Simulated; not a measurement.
## Electronic structure of CuF$_{2}$HOSi (SMILES O[Si](F)(F)[Cu]) in real space

| atom | x (Å) | y (Å) | z (Å) |
| --- | --- | --- | --- |
| Cu | -1.7184 | -2.7588 | 0.6903 |
| F | -1.8684 | -1.9034 | -2.4069 |
| F | 0.3872 | -2.8569 | -1.7395 |
| O | -0.2575 | -0.4235 | -0.9099 |
| Si | -0.8372 | -1.9572 | -1.1422 |
| H | 0.1487 | -0.0023 | -1.6797 |

Geometry: r2SCAN-D4/def2-SVP.

The calculation used an electronic-structure code, isolated molecule in a Gaussian basis; Kohn-Sham density functional theory, functional PBE0.

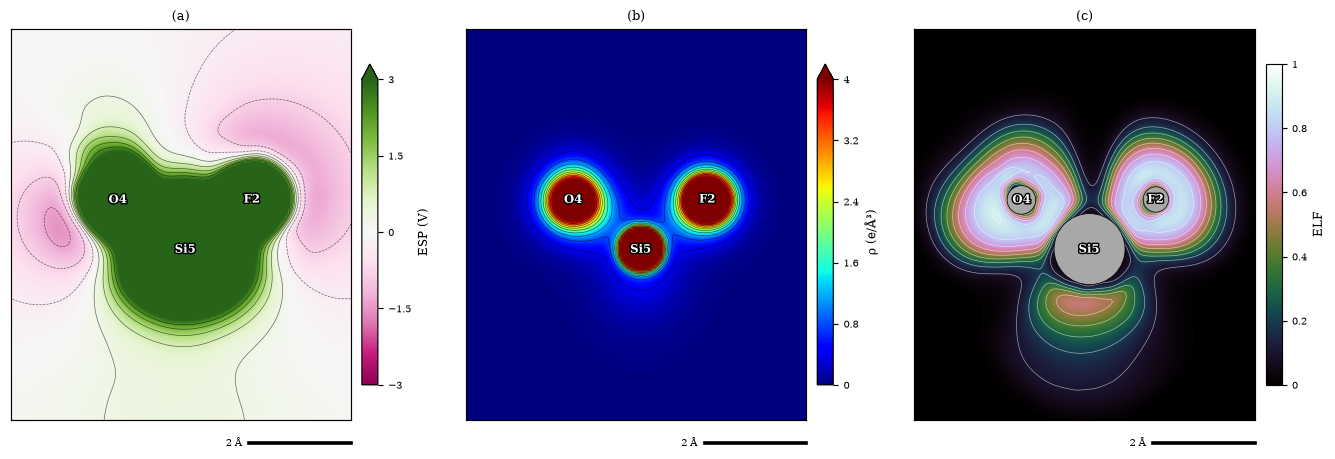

Figure 1. (a) electrostatic potential; (b) electron density; (c) electron localisation function on the plane of atoms F2, Si5 and O4. Grey discs cover the atomic cores in the ELF map.

What do the fields say about this system?

Answer. Atoms in the plane: F, O and Si.
Si–F (1.63 Å): ρ at the midpoint is about 1.1 e/Å³; the ELF peaks at about 0.85 in the valence shell of F, 0.6 Å from its nucleus, and is about 0.55 at the midpoint.
Si–O (1.66 Å): ρ is about 1.2 e/Å³ halfway; the ELF peaks at about 0.85 between the atoms (a shared but strongly polarised pair).
The ELF also peaks beside F2 and O4, away from the bonds: lone-pair regions.
In this plane, outside the dense part of the molecule, the potential is most negative (−1.5 V) near O4.

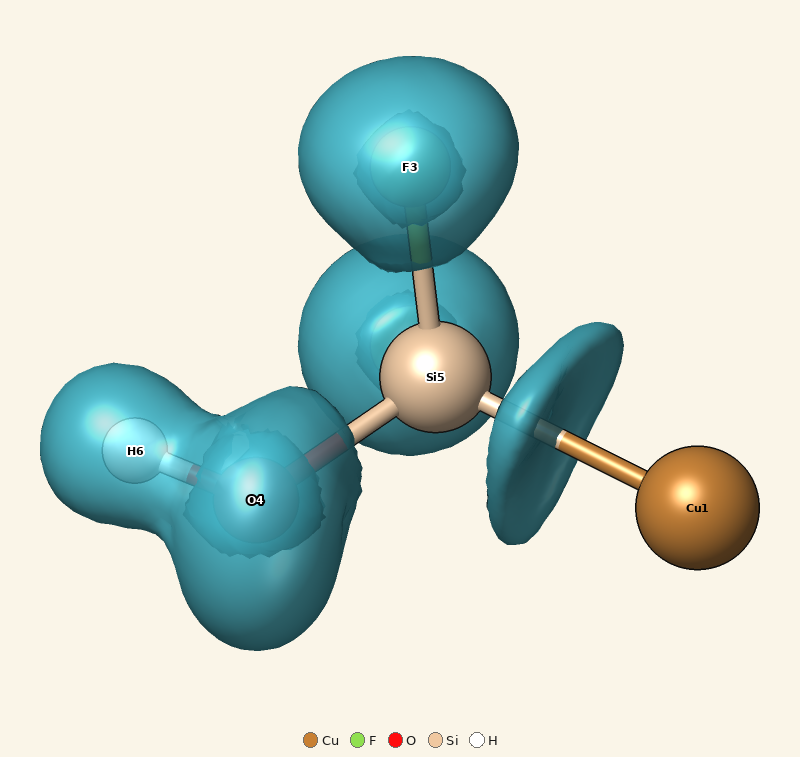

Figure 2. Isosurface of the ELF at 0.75 (cyan), seen at a tilt. Core shells and regions of very low density are left out.

What do the ELF domains correspond to?

Answer. The ELF exceeds this value in one region between bonded Cu–Si atoms (shared pairs), two regions wrapped around F (the valence shell of each) and one joined region spread over several atoms (H, O), in which their bonds and any lone pairs are merged.

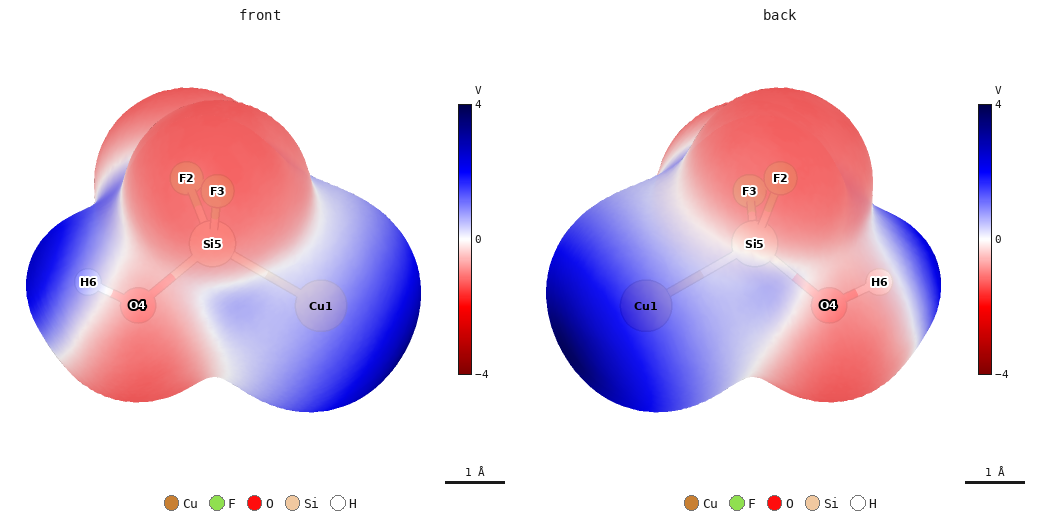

Figure 3. The molecular electrostatic potential painted on the density surface at 0.002 e/bohr³, seen from the front and from behind; the colour scale runs from red (negative) to blue (positive).

Describe the electrostatic potential map.

Answer. The most negative region (about −1.3 V, or −30 kcal/mol for a unit charge) lies over F2, F3 and O4, the most positive (about +3.7 V, or +85 kcal/mol for a unit charge) over Cu1.

How polar is the molecule by this calculation?

Answer. Its dipole moment is 3.83 D.

Time and hardware: the run behind this (6 atoms in its input) took 25 s of wall time on one thread of Arm Neoverse V1. Command: `dft run input.yaml --threads 1 --pin off --max-ram 2610MiB --events-out events.jsonl --progress --plain --runs-dir runs`. The host was shared, so the time is rough. The program was a development build.
